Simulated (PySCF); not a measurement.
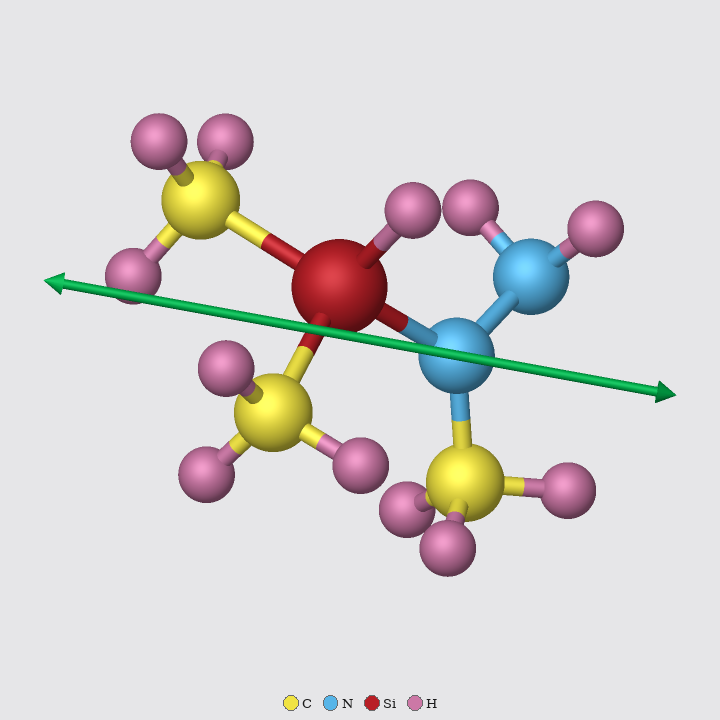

The double arrow shows the direction of the transition dipole to excited singlet state 3 (its length means nothing). Geometry: a distorted geometry made from a computed GFN2-xTB structure, not a minimum. Properties computed with TDDFT B3LYP/def2-SVPD, vertical, gas phase, core orbitals frozen in the response (PySCF 2.14.0).

**Give its energy, strength and character.**

5.98 eV (207 nm), oscillator strength 0.039, mainly HOMO → LUMO+2 (weight 0.95); transition dipole 1.32 D.

Cost: the TDDFT B3LYP/def2-SVPD run behind this (18 atoms in its input) took 53 s on one thread of Arm Neoverse N1, with a peak memory of 0.89 GiB. The host was shared, so the time is rough.
